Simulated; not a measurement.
```yaml
atoms:
  - { symbol: B, position_ang: [-0.2026, 0.4772, -0.4462] }
  - { symbol: N, position_ang: [-0.0034, 0.0445, 2.2537] }
  - { symbol: H, position_ang: [-0.7403, -0.3494, 2.8497] }
  - { symbol: H, position_ang: [0.8835, -0.0901, 2.7511] }
  - { symbol: H, position_ang: [0.8308, -0.0965, -0.6515] }
  - { symbol: O, position_ang: [-1.4432, -0.0326, -0.6510] }
  - { symbol: H, position_ang: [-1.3746, -0.9811, -0.8763] }
  - { symbol: Cl, position_ang: [-0.1266, 2.2708, -0.0593] }
  - { symbol: H, position_ang: [-0.1653, 1.0727, 2.2193] }
```

Not at a stationary point (largest force 0.8 eV/Å).

The calculation used an electronic-structure code, RKS PBE-D4/6-31G*.

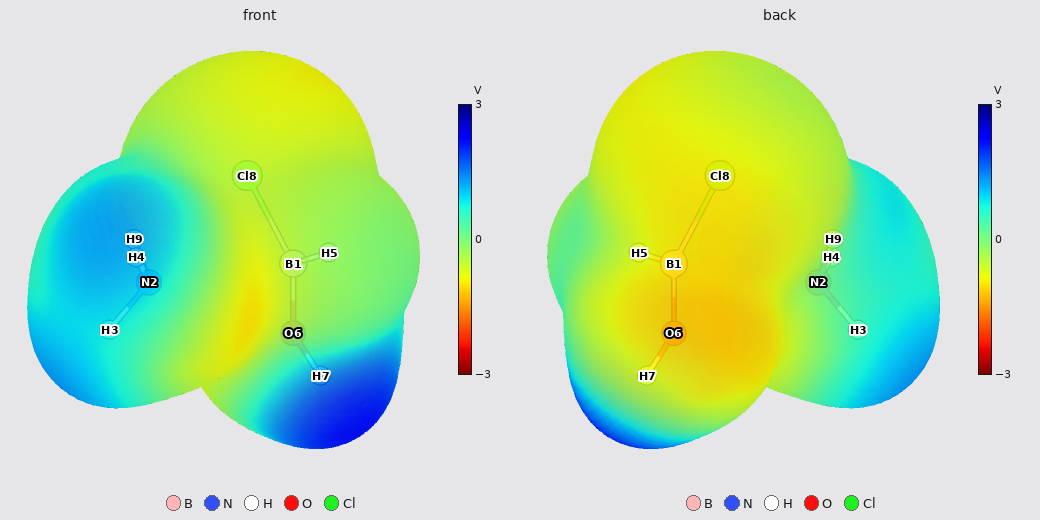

BClH$_{2}$O···NH$_{3}$. The electrostatic potential painted on the density surface at 0.001 e/bohr³, seen from the front and from behind; the colour scale runs from red (negative) to blue (positive).

### Where is the surface potential most negative and most positive?

The most negative region (about −1.2 V) lies over O6, the most positive (about +2.2 V) over H7. O6 is a likely acceptor of a hydrogen bond.

Time and hardware: the PBE-D4/6-31G* relaxation behind this (9 atoms in its input) took 23 s (wall time) on one thread of Intel Xeon Platinum 8488C (Sapphire Rapids), with a peak memory of 0.17 GiB. The host was shared with other jobs. The program was a development build.
